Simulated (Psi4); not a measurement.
# C6H12O (n-butyl vinyl ether) at HF/STO-3G

Aim: the vertical ionisation energy of C6H12O (n-butyl vinyl ether) at HF/STO-3G, from 2 runs. 

The results are computed with Psi4 1.11.

2 further runs of the same task are left out: 2 set aside as unsound or not needed. Runs told in other sessions of the task aren't counted.

## 1. Starting point

C6H12O: 19 atoms, total charge 0, spin state singlet. As SMILES, `C=COCCCC`. Geometry: relaxed at PBE0-D4/def2-TZVP. This is one conformer, not always the lowest.

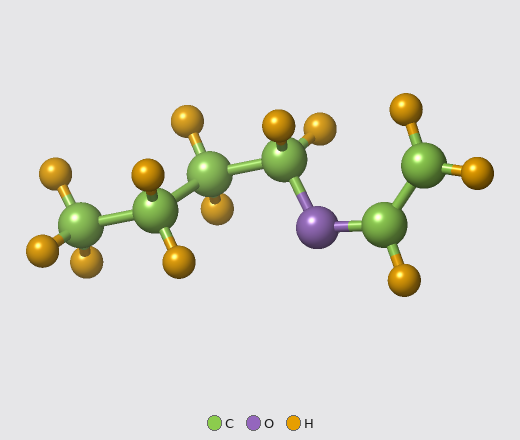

The structure, seen from a chosen angle (carbon green, oxygen purple, hydrogen amber).

## 2. Energy and forces at HF/STO-3G

Input file input.in:

```
memory 2200 MB

molecule {
  0 1
  C      3.414240    -0.324870    -0.079960
  C      2.455610    -0.400600    -0.999210
  O      1.163470    -0.055510    -0.881370
  C      0.749550     0.455090     0.372190
  C     -0.726340     0.761020     0.303330
  C     -1.596260    -0.467940     0.094160
  C     -3.074990    -0.130800     0.022050
  H      4.411270    -0.647920    -0.344440
  H      3.253820     0.044160     0.923460
  H      2.654060    -0.775970    -1.997840
  H      0.958980    -0.288550     1.153290
  H      1.329180     1.357460     0.604070
  H     -0.900220     1.483200    -0.502040
  H     -1.008790     1.261320     1.236710
  H     -1.417060    -1.176540     0.911390
  H     -1.284250    -0.974230    -0.823550
  H     -3.282730     0.550220    -0.808090
  H     -3.683220    -1.026090    -0.124170
  H     -3.416330     0.356520     0.940020
  units angstrom
  symmetry c1
}

set basis STO-3G
set puream true
set e_convergence 1e-09
set d_convergence 1e-08
set scf_type pk

E, wfn = gradient('hf', return_wfn=True)
oeprop(wfn, 'LOWDIN_CHARGES', 'DIPOLE', 'QUADRUPOLE')
```

Command:

```console
psi4 -n 1 input.in input.out
```

input.out:

```text
[...]
  Running in c1 symmetry.
[...]
  Nuclear repulsion =  305.591327957412545
[...]
  Multiplicity = 1
[...]
  Nalpha       = 28
  Nbeta        = 28
[...]
    Number of basis functions: 47
[...]
   @RHF iter   1:  -305.18655446208078   -5.63997e+00   5.67292e-03 DIIS/ADIIS
[...]
   @RHF iter  11:  -305.23546531007719   -2.67164e-12   7.11051e-09 DIIS
[...]
    Orbital Energies [Eh]
    ---------------------
    Doubly Occupied:
       1A    -20.295239     2A    -11.103707     3A    -11.083399
       4A    -11.050038     5A    -11.043400     6A    -11.035143
       7A    -10.986942     8A     -1.340294     9A     -1.042064
      10A     -0.970669    11A     -0.933950    12A     -0.835616
      13A     -0.768964    14A     -0.713588    15A     -0.636852
      16A     -0.617424    17A     -0.595266    18A     -0.578563
      19A     -0.550076    20A     -0.513773    21A     -0.503033
      22A     -0.472334    23A     -0.456058    24A     -0.444418
      25A     -0.434098    26A     -0.417812    27A     -0.394508
      28A     -0.264840
[...]
  @RHF Final Energy:  -305.23546531007719
   => Energetics <=
    Nuclear Repulsion Energy =            305.5913279574125454
    One-Electron Energy =               -1021.4894500213549691
    Two-Electron Energy =                 410.6626567538652353
    Total Energy =                       -305.2354653100771884
[...]
  -Total Gradient:
     Atom            X                  Y                   Z
    ------   -----------------  -----------------  -----------------
       1        0.010438754945     0.003679615434     0.018928307031
       2       -0.055523233351     0.004709747479    -0.025433653679
       3        0.046258461660    -0.003606920617     0.022274874764
       4       -0.031053839451     0.005772246357    -0.014122922687
       5        0.019741984544    -0.032661518702    -0.004765256581
       6       -0.010740140688     0.027369943181     0.000665933079
       7        0.025595441892    -0.007943519042     0.001361614977
       8        0.002339790187    -0.001755536143    -0.003714306460
       9       -0.001861342763     0.002032561159     0.004849282123
      10       -0.002891074062     0.001805865129     0.003304896166
      11        0.001981694315    -0.003561564867    -0.002052079588
      12        0.003150119418    -0.000722508391    -0.003430797966
[...]
 Multipole Moments:
 ------------------------------------------------------------------------------------
     Multipole            Electronic (a.u.)      Nuclear  (a.u.)        Total (a.u.)
 ------------------------------------------------------------------------------------
 L = 1.  Multiply by 2.5417464519 to convert [e a0] to [Debye]
 Dipole X            :          5.6050934           -5.7014125           -0.0963191
 Dipole Y            :         -0.2721122            0.3802469            0.1081348
 Dipole Z            :         -2.6360985            2.9320663            0.2959678
 Magnitude           :                                                    0.3294957
 L = 2.  Multiply by 1.3450342976 to convert [e a0^2] to [Debye ang]
 Quadrupole XX       :      -1008.0704091          976.0455287          -32.0248805
 Quadrupole XY       :         33.3857233          -33.5816360           -0.1959127
[...]
```

Run time: 3.9 s. Hardware: 1 thread of Intel Xeon at 2.60GHz (Ice Lake), shared host; peak memory 0.19 GiB.

## 3. The doublet cation at the same level

Input file run.py:

```python
import psi4

psi4.set_memory('2200 MB')
psi4.set_num_threads(1)
psi4.core.set_output_file('output.dat', False)

mol = psi4.geometry("""
1 2
C      3.414240    -0.324870    -0.079960
C      2.455610    -0.400600    -0.999210
O      1.163470    -0.055510    -0.881370
C      0.749550     0.455090     0.372190
C     -0.726340     0.761020     0.303330
C     -1.596260    -0.467940     0.094160
C     -3.074990    -0.130800     0.022050
H      4.411270    -0.647920    -0.344440
H      3.253820     0.044160     0.923460
H      2.654060    -0.775970    -1.997840
H      0.958980    -0.288550     1.153290
H      1.329180     1.357460     0.604070
H     -0.900220     1.483200    -0.502040
H     -1.008790     1.261320     1.236710
H     -1.417060    -1.176540     0.911390
H     -1.284250    -0.974230    -0.823550
H     -3.282730     0.550220    -0.808090
H     -3.683220    -1.026090    -0.124170
H     -3.416330     0.356520     0.940020
symmetry c1
""")

psi4.set_options({
    'reference': 'uhf',
    'puream': True,
    'e_convergence': 1e-09,
    'd_convergence': 1e-08,
    'scf_type': 'pk',
    'maxiter': 100,
})

result, w = psi4.gradient('scf/STO-3G', return_wfn=True)
psi4.oeprop(w, 'MAYER_INDICES', 'LOWDIN_CHARGES', 'QUADRUPOLE', title='SCF')
print('gradient / Eh bohr^-1')
print(result.np.round(6))
print(f'energy = {w.energy():.10f} Eh')
```

Command:

```console
python run.py
```

output.dat, cut to the lines that bear on the results:

```text
[...]
  Running in c1 symmetry.
[...]
  Nuclear repulsion =  305.591327957412545
[...]
  Multiplicity = 2
[...]
  Nalpha       = 28
  Nbeta        = 27
[...]
    Number of basis functions: 47
[...]
   @UHF iter   1:  -304.93169764213184   -5.38511e+00   7.06810e-03 DIIS/ADIIS
[...]
   @UHF iter  19:  -305.03306431099043   -1.13687e-12   4.59706e-09 DIIS
[...]
   @S^2 Observed:                9.624101348E-01
[...]
  @UHF Final Energy:  -305.03306431099043
   => Energetics <=
    Nuclear Repulsion Energy =            305.5913279574125454
    One-Electron Energy =               -1008.0397396493522137
    Two-Electron Energy =                 397.4153473809492425
    Total Energy =                       -305.0330643109904258
  UHF NO Occupations:
  HONO-2 :   26  A 1.9980008
  HONO-1 :   27  A 1.8950734
  HONO-0 :   28  A 1.0000000
  LUNO+0 :   29  A 0.1049266
  LUNO+1 :   30  A 0.0019992
[...]
  -Total Gradient:
     Atom            X                  Y                   Z
    ------   -----------------  -----------------  -----------------
       1       -0.044777042440    -0.007681808959    -0.055534094247
       2        0.038101613351     0.015240210556     0.073744667047
       3       -0.025041089865     0.016734198354     0.033390004915
       4        0.017440077550    -0.025919614472    -0.072249634713
       5        0.026839127060    -0.031527839562     0.000487815819
       6       -0.009474185362     0.031645107805     0.000105759302
       7        0.025985561740    -0.010682154310     0.001576406694
       8       -0.005749383490     0.001851649700     0.001521066350
       9       -0.002484090140    -0.001041902278    -0.004931145711
      10       -0.001845586771     0.002981920232     0.007850407671
      11       -0.001886512334     0.003043578315     0.006124587797
      12       -0.002515959485     0.000799560776     0.006501358267
[...]
```

Standard output:

```text
gradient / Eh bohr^-1
[[-0.044777 -0.007682 -0.055534]
 [ 0.038102  0.01524   0.073745]
 [-0.025041  0.016734  0.03339 ]
 [ 0.01744  -0.02592  -0.07225 ]
 [ 0.026839 -0.031528  0.000488]
 [-0.009474  0.031645  0.000106]
 [ 0.025986 -0.010682  0.001576]
 [-0.005749  0.001852  0.001521]
 [-0.002484 -0.001042 -0.004931]
 [-0.001846  0.002982  0.00785 ]
 [-0.001887  0.003044  0.006125]
 [-0.002516  0.0008    0.006501]
 [-0.001978  0.003446 -0.004106]
 [-0.005253  0.003303  0.004307]
 [ 0.001866 -0.004666  0.003707]
 [ 0.002827 -0.002283 -0.002086]
 [-0.002341  0.004208 -0.004348]
 [-0.006053 -0.002963 -0.00086 ]
 [-0.00366   0.003512  0.004799]]
energy = -305.0330643110 Eh
```

Run time: 3.9 s. Hardware: 1 thread of Intel Xeon at 2.60GHz (Ice Lake), shared host; peak memory 0.19 GiB.

## 4. Outcome

At HF/STO-3G:

| quantity | value |
| --- | --- |
| singlet C6H12O: total energy | -305.23547 Eh |
| singlet C6H12O: dipole moment | 0.84 D |
| singlet C6H12O: HOMO energy | -7.21 eV |
| singlet C6H12O: LUMO energy | 9.22 eV |
| singlet C6H12O: HOMO–LUMO gap | 16.43 eV |
| singlet C6H12O: largest force on an atom | 3.150 eV/Å |
| doublet cation: total energy | -305.03306 Eh |
| doublet cation: HOMO energy (highest over α and β) | -15.64 eV |
| doublet cation: LUMO energy (lowest over α and β) | -3.53 eV |
| doublet cation: ⟨S²⟩ | 0.962 |
| doublet cation: largest force on an atom | 4.340 eV/Å |
| vertical ionisation energy (to the doublet cation) | 5.508 eV |

In words: Removing an electron at fixed nuclei costs 5.51 eV (127 kcal/mol). The largest force (singlet C6H12O) is 3.15 eV/Å: too large for a shape near rest; a basis without polarisation functions on a geometry from another level can give that. The negative HOMO energy of the first species, 7.21 eV, lies 1.70 eV above that difference. In a minimal basis such a difference can be off by several eV, whatever the method. ⟨S²⟩ (doublet cation) is 0.96 where a pure doublet has 0.75: the reference is spin-contaminated.
